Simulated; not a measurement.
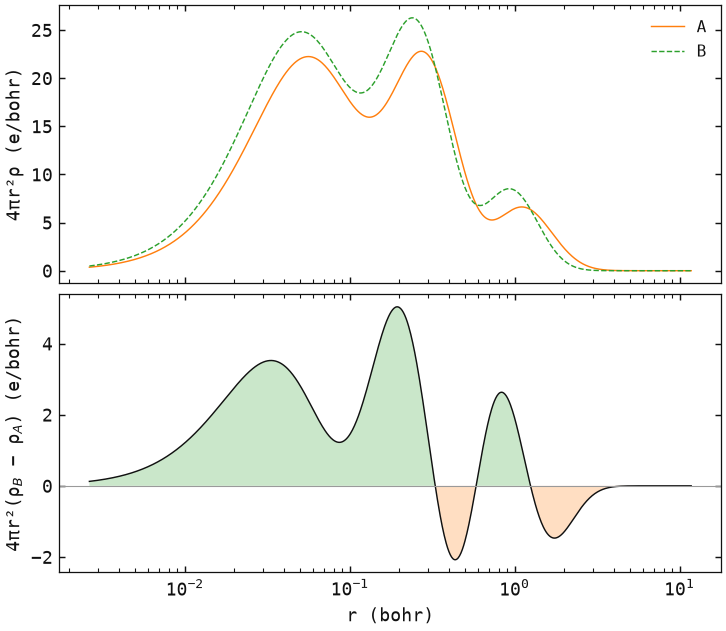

Two nuclei with the same 18 electrons, [Ar], were computed: K⁺; Sc³⁺. The calculation used the in-house radial solver at this level: non-relativistic Kohn-Sham, LB94 model potential, spin-unpolarised, spherical densities, point nucleus.

The plot shows both radial densities and the radial density of run B less that of run A; on the logarithmic r axis, areas aren't charges.

### Which run is A and which is B? Where does the charge move?

A is K⁺; B is Sc³⁺. B holds 2.0 electrons more than A where the difference is positive (most at r = 0.19 bohr) and 2.0 electrons fewer where it is negative (most at r = 0.43 bohr), with no net change. The larger nuclear charge draws every shell in.

Cost: of two timed runs behind this, the shorter took 1.3 s of wall time and the longer 1.5 s, on one thread (processor not recorded).
